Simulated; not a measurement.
CH3NSTe (SMILES N=C(S)[TeH])

Input file:

```
crystal:
  periodic: [false, false, false]
  atoms:
    - {symbol: N, position_ang: [1.251293, -1.232800, 0.280707]}
    - {symbol: C, position_ang: [0.368074, -0.361855, 0.074152]}
    - {symbol: S, position_ang: [-0.058405, 0.909306, 1.227695]}
    - {symbol: Te, position_ang: [-0.632493, -0.512330, -1.792067]}
    - {symbol: H, position_ang: [1.748633, -1.109886, 1.162325]}
    - {symbol: H, position_ang: [-0.787593, 1.671503, 0.401322]}
    - {symbol: H, position_ang: [-1.828209, 0.568062, -1.399833]}
basis:
  gaussian: {orbitals: def2-TZVPP}
hamiltonian: {xc: pbe0, dispersion: d4}
output: {orbitals: {seedname: orbitals}}
```

Run with:

```sh
dft run in.yaml --threads 2 --pin off --events-out ev --progress --plain --max-ram 4352MiB
```

Geometry: PBE0-D4/def2-TZVP; core potentials replace the inner electrons of Te.

Theory: RKS PBE0-D4/def2-TZVPP.

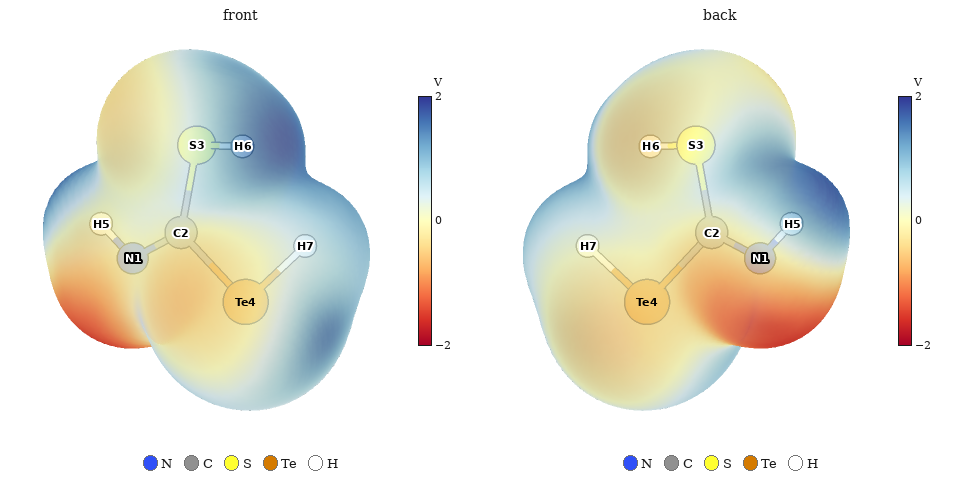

Figure 1. The electrostatic potential painted on the density surface at 0.002 e/bohr³, seen from the front and from behind; red is negative and blue positive.

Which sites attract a positive test charge, and which a negative one?

Answer. A positive charge is drawn to the negative regions and a negative charge to the positive ones. The most negative region (about −1.5 V, or −35 kcal/mol for a unit charge) lies over N1, the most positive (about +1.8 V, or +42 kcal/mol for a unit charge) over H5 and H6. N1 is a likely acceptor of a hydrogen bond.

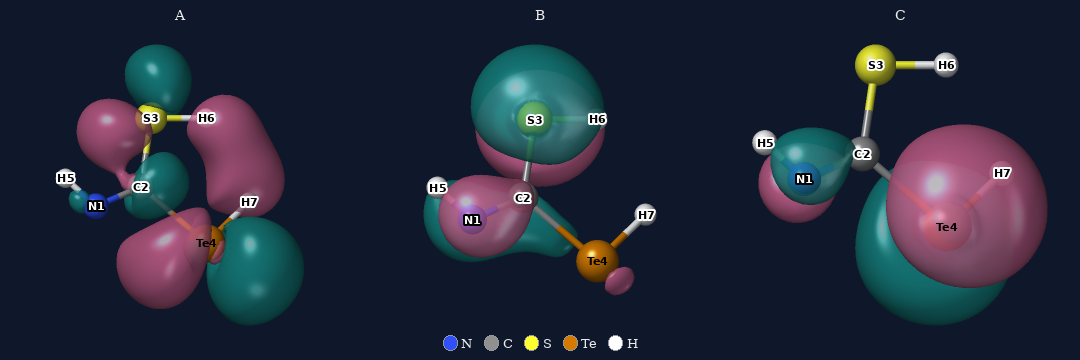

Figure 2. Three frontier orbitals at ±0.08 Å⁻³ᐟ² (teal and pink are the two phases), in no order.

Which picture is the HOMO−1, the HOMO and the LUMO?

Answer. B is the HOMO−1 (−7.67 eV). It lies mainly on S3 (about 70 %), N1 (about 15 %) and C2 (about 5 %); largely a lone pair of S3. C is the HOMO (−6.64 eV). It lies mainly on Te4 (about 85 %) and N1 (about 5 %). A is the LUMO (−1.49 eV). By Hirshfeld shares it lies mainly on Te4 (about 50 %), S3 (about 20 %), C2 (about 15 %) and H7 (about 10 %).

What is the HOMO–LUMO gap?

Answer. 5.15 eV between the orbital energies.

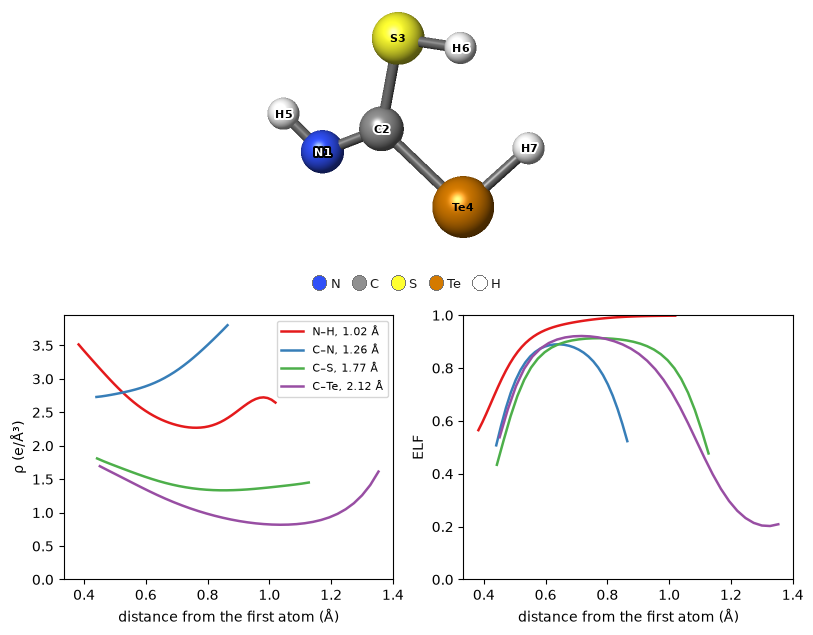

Figure 3. Electron density and ELF along straight lines between neighbouring atoms. The curves leave out the atomic cores. The structure is drawn too.

What kind of bonding do the profiles show?

Answer. N–H (1.02 Å): the density is about 2.9 e/Å³ at the midpoint; the ELF climbs to about 1 towards the hydrogen, as it does in any bond to H (a covalent bond by its length).
C–N (1.26 Å): ρ at the midpoint is about 2.9 e/Å³; the ELF peaks at about 0.90 between the atoms: a short, multiple covalent bond.
C–S (1.77 Å): the density is about 1.3 e/Å³ at the midpoint; the ELF peaks at about 0.90 between the atoms, as expected for localised, covalent bonding.
C–Te (2.12 Å): the density is about 0.82 e/Å³ at the midpoint; the ELF peaks at about 0.90 between the atoms (localised, covalent bonding).

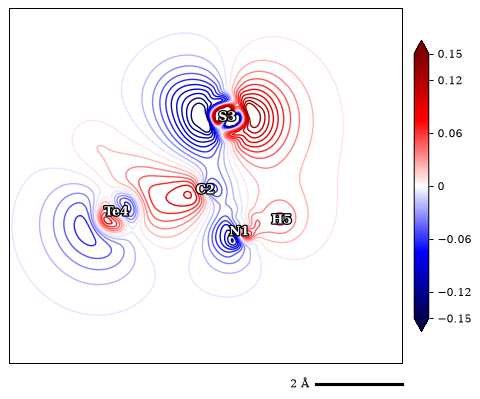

Figure 4. The HOMO−1 on the plane of atoms N1, C2 and S3 (values in Å⁻³ᐟ²; the overall sign is arbitrary).

Where does this orbital lie, and at what energy?

Answer. It lies mainly on S3 (about 70 %), N1 (about 15 %) and C2 (about 5 %); largely a lone pair of S3. Its energy is −7.67 eV.

Run time: a run of the PBE0-D4/def2-TZVPP single point behind this (7 atoms in its input) needed 3.3 s on 2 threads of Arm Neoverse V2. The host was shared, so the time is rough. The program was a development build.
